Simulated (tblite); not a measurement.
**C$_{2}$H$_{4}$GeO: frequency calculation**

C$_{2}$H$_{4}$GeO, SMILES C#[C][GeH2][OH], computed with GFN2-xTB, R-SCC (tblite 0.8.0).

The geometry was optimised with GFN2-xTB.

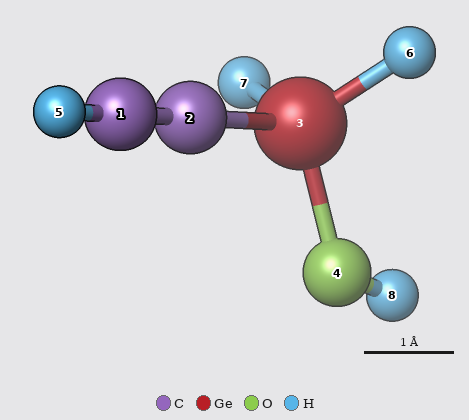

**Figure 1.** The input geometry (ball-and-stick view, seen at a tilt; atoms are numbered from 1 in the order of the input). Sticks mark near contacts. Bond lengths as drawn: C–C 1.20 Å, C–Ge 1.89 Å, C–H 1.05 Å, Ge–H 1.51 Å, Ge–O 1.74 Å and H–O 0.95 Å.

### Input (calc.py)
```python
"""GFN2-xTB harmonic vibrations"""
import json
import numpy as np
from tblite.interface import Calculator
from tblite.interface import symbols_to_numbers
from ase.data import atomic_masses

symbols = list(map(str, np.loadtxt("geom.xyz", skiprows=2, usecols=0, dtype=str, ndmin=1)))
numbers = np.array(symbols_to_numbers(symbols))
positions = np.loadtxt("geom.xyz", skiprows=2, usecols=(1, 2, 3), ndmin=2) / 0.5291772

xtb = Calculator("GFN2-xTB", numbers, positions, charge=0, uhf=0)
xtb.set("verbosity", 0)
xtb.set("accuracy", 0.01)
result = xtb.singlepoint()
h = 0.005  # bohr
n = positions.size
H, D = np.zeros((n, n)), np.zeros((n, 3))
for a in range(n):
    g, d = [], []
    for sign in (1, -1):
        x = positions.ravel().copy()
        x[a] += sign * h
        xtb.update(x.reshape(-1, 3))
        y = xtb.singlepoint()
        g.append(y.get('gradient').ravel())
        d.append(y.get('dipole'))
    H[a], D[a] = (g[0] - g[1]) / (2 * h), (d[0] - d[1]) / (2 * h)
mass = np.repeat(atomic_masses[numbers], 3)
H = (H + H.T) / 2 / np.sqrt(np.outer(mass, mass))
# project out translations and rotations
com = positions - atomic_masses[numbers] @ positions / atomic_masses[numbers].sum()
T = [np.tile(v, len(numbers)) for v in np.eye(3)] + [np.cross(com, v).ravel() for v in np.eye(3)]
U, sv, _ = np.linalg.svd((np.array(T) * np.sqrt(mass)).T)
Q = U[:, (sv > 1e-3 * sv.max()).sum():]
w, V = np.linalg.eigh(Q.T @ H @ Q)
freq = np.sign(w) * np.sqrt(np.abs(w)) * 5140.487
inten = (((Q @ V).T / np.sqrt(mass)) @ D) ** 2
inten = inten.sum(axis=1) * 974.88
print(f"E = {result.get('energy'):.8f} Eh, max gradient {np.abs(result.get('gradient')).max():.2e} Eh/bohr")
print("mode   frequency/cm^-1   IR/(km/mol)")
for i, (v, s) in enumerate(zip(freq, inten), 1):
    print(f"{i:4d} {v:14.2f} {s:14.3f}")
zpe = freq[freq > 0].sum() / 2 / 219474.63
print(f"imaginary modes: {(freq < -10).sum()}, zero-point energy {zpe:.6f} Eh = {zpe * 2625.4996:.4f} kJ/mol")
out = {k: np.asarray(result.get(k)).tolist() for k in ("energy", "gradient", "charges", "dipole", "orbital-energies", "orbital-occupations")}
out.update(symbols=symbols, positions=(positions * 0.529177210903).tolist(), frequencies=freq.tolist(), intensities=inten.tolist(), zpe=zpe)
json.dump(out, open("results.json", "w"))
```

### File geom.xyz
```
8
start geometry
C     -0.653049     1.884907    -1.201045
C     -0.189839     0.988410    -0.546877
Ge     0.534333    -0.428724     0.481632
O     -0.672551    -1.678839     0.393748
H     -1.062054     2.668051    -1.774549
H      0.723376    -0.009636     1.916584
H      1.822400    -0.926096    -0.121835
H     -0.502627    -2.498074     0.852321
```

Run on 1 thread of Intel Xeon @ 2.50GHz (Skylake/Cascade Lake), 189 GiB of memory available, shared host.

Command:
```bash
python calc.py
```

### The program's output
```
E = -12.24679436 Eh, max gradient 2.91e-05 Eh/bohr
mode   frequency/cm^-1   IR/(km/mol)
   1         123.69          2.474
   2         191.14         52.173
   3         217.57         75.798
   4         290.70          9.374
   5         493.81        137.231
   6         519.70         35.119
   7         569.92        225.077
   8         621.06         13.898
   9         671.09         19.379
  10         679.41         45.590
  11         715.41        206.962
  12         774.04        123.120
  13         816.27        232.763
  14        1918.06        227.529
  15        1952.32        607.538
  16        2188.65         25.939
  17        3342.97          0.013
  18        3657.20         17.049
imaginary modes: 0, zero-point energy 0.044978 Eh = 118.0894 kJ/mol
```

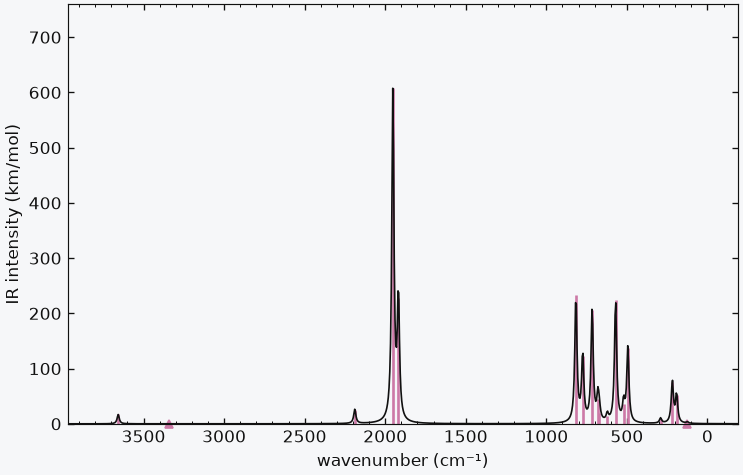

**Figure 2.** Harmonic infrared spectrum, unscaled: sticks (degenerate modes added up, dark ones marked on the axis) with a Lorentzian envelope of 16 cm⁻¹ full width, scaled to the tallest stick. 18 modes from 124 to 3657 cm⁻¹, none imaginary. The strongest line is at 1952 cm⁻¹ (608 km/mol).

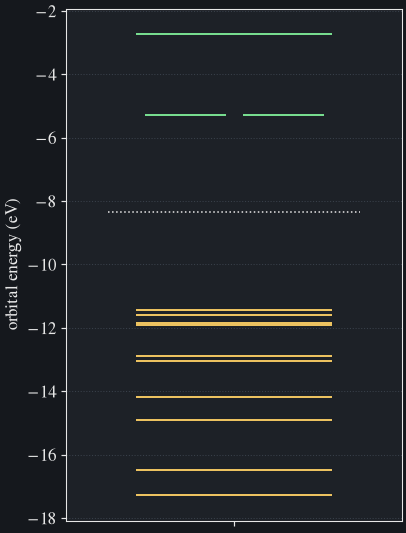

**Figure 3.** Orbital energies near the frontier; the dotted line parts filled from empty levels, and levels within 0.02 eV of each other stand side by side. Highest filled −11.43 eV, lowest empty −5.29 eV, 6.14 eV apart.

### Key numbers

```csv
quantity,value
outcome,converged
total energy,−12.246794 hartree
basis functions,25
largest force,0.002 eV/Å
HOMO,−11.43 eV
LUMO,−5.29 eV
zero-point energy,0.044978 hartree
dipole moment,1.24 D
"wavenumbers, lowest and highest",124 and 3657 cm⁻¹
wall time,1 s
peak memory,0.068 GiB
```
